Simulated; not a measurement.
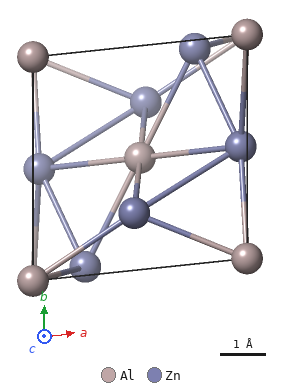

A crystal of AlZn₃ (a generated structure, set up in P-1) (coarse preliminary run), before the relaxation. Style: ball-and-stick. Shown: the cell of the calculation, along the c axis.

Method: DFT PBE, scalar-relativistic, plane waves, PAW.

Input file:
```yaml
crystal:
  lattice:
    - [4.8267365264, 0.0, 0.0]
    - [0.5497831126, 4.9836750645, 0.0]
    - [0.4721558259, 0.3201681834, 5.3644784473]
  atoms:
    - { symbol: Al, position: [0.0, 0.0, 0.0] }
    - { symbol: Al, position: [0.5, 0.5, 0.5] }
    - { symbol: Zn, position: [0.5269754855, 0.7443745379, 0.0346860616] }
    - { symbol: Zn, position: [0.0299710065, 0.4969275871, 0.2463653369] }
    - { symbol: Zn, position: [0.4730245145, 0.2556254621, 0.9653139384] }
    - { symbol: Zn, position: [0.9700289935, 0.5030724129, 0.7536346631] }
    - { symbol: Zn, position: [0.7557910593, 0.9612948674, 0.4824678783] }
    - { symbol: Zn, position: [0.2442089407, 0.0387051326, 0.5175321217] }
basis:
  ecutwfc: 420
kpoints:
  mp_grid: { grid: [4, 4, 4] }
hamiltonian:
  xc: pbe
scf:
  occupations: { method: gaussian, width: 0.1 }
  lower_state_search: "off"
output:
  forces: true
  stress: true
  eigenvalues: true
relax:
  adjacent_minimum: "off"
  f_tol: 0.04
  max_steps: 70
  cell: { stress_tol: 0.4 }
```

Launched with:
```bash
dft run input.yaml --threads 1 --pin off --max-ram 2048MiB --backend cpu --events-out ev --progress --plain --runs-dir out
```

What does the optimiser find from here?

Answer. Over 1 accepted move (2 points after the start) the energy falls by 0.4 meV per atom. Largest force component: 0.064 eV/Å at the start, 0.027 eV/Å at the end. Pressure: 0.26 GPa at the start and 0.09 GPa at the end. The SCF was repeated once at an unchanged geometry on a basis and grid sized afresh for the cell, which shifted the energy by less than 0.05 meV per atom at most. No atom moves by more than 0.005 Å relative to the cell. The volume changes by +0.1 %, with a 4.827 → 4.844 Å (+0.4 %), b 5.014 → 5.017 Å (+0.1 %), c 5.395 → 5.379 Å (−0.3 %), α 86.1° → 86.3°, β 85.0° → 84.8°, γ 83.7° → 83.9°. Near-neighbour distances that change, for instance: Zn3–Zn4 2.893 → 2.907 Å, Zn4–Zn6 2.728 → 2.716 Å, Al1–Zn3 2.736 → 2.748 Å, Zn7–Zn8 2.450 → 2.462 Å. The space group stays P-1 (No. 2). Cost: 37 s on 1 thread of Arm Neoverse V2, on a shared host, peak memory 0.47 GiB.

History of the run:

```
step  E − E(0), meV/atom  largest force component, eV/Å  pressure, GPa  volume, Å³/atom                      note
   0                0.00                         0.0635           0.26           16.130                          
   1               -0.33                         0.0273           0.09           16.154                          
   2               -0.35                         0.0273           0.09           16.154  same geometry, new basis
```

The structure at the end:

```
CELL_PARAMETERS angstrom
4.84378 -0.00871 0.00605
0.54273 4.98742 -0.00913
0.47997 0.30906 5.34831
ATOMIC_POSITIONS crystal
Al 0.00000 0.00000 0.00000
Al 0.50000 0.50000 0.50000
Zn 0.52704 0.74491 0.03466
Zn 0.02959 0.49636 0.24675
Zn 0.47296 0.25509 0.96534
Zn 0.97041 0.50364 0.75325
Zn 0.75609 0.96130 0.48277
Zn 0.24391 0.03870 0.51723
```
